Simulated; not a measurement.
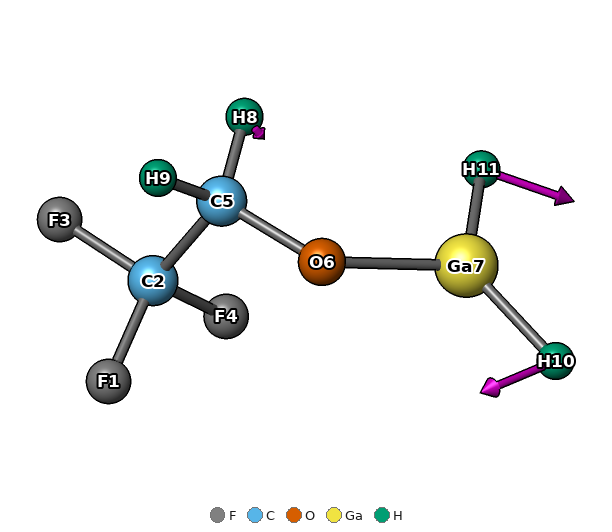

The arrows show one normal mode. Harmonic vibrations computed with RKS PBE0-D4/def2-TZVP at a stationary point of the same level.

**What kind of motion is it?**

Mostly H–Ga–O bending.

**At what wavenumber does it lie?**

517 cm⁻¹; it is mode 8 of 27 counted from the lowest.

Timing: a run of the PBE0-D4/def2-TZVP vibrational analysis behind this (11 atoms in its input) took 4.6 min on 4 threads of Arm Neoverse V2. The host was shared, so the time is rough. The program was a development build.
